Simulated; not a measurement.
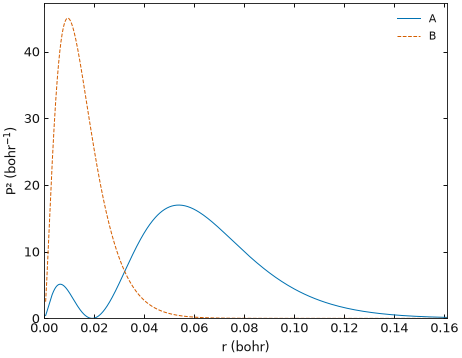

The Po⁸¹⁺ ion; electrons: [He] 2s1. All numbers are computed, not measured: Dirac Kohn-Sham, PBE, spin-unpolarised, spherical densities, finite nucleus (the in-house radial solver).

```
Z 84
configuration [He] 2s1 2p0 3s0 3d0
relativity Dirac
functional pbe,pbe
spin unpolarised
j_filling average
nucleus finite rms 5.5628 fm
c 137.035999084
```

The plot shows the radial probability densities P² (large components) of 2s and 1s.

### Which curve belongs to which orbital?

A is 2s; B is 1s. 1s: outer maximum at 0.00946 bohr, ⟨r⟩ = 0.0155 bohr, 0 nodes, eigenvalue −104.3 keV; 2s: outer maximum at 0.0540 bohr, ⟨r⟩ = 0.0619 bohr, 1 node, eigenvalue −26.26 keV.

Run time: the run behind this needed 0.05 s (wall time) on one thread (processor not recorded).
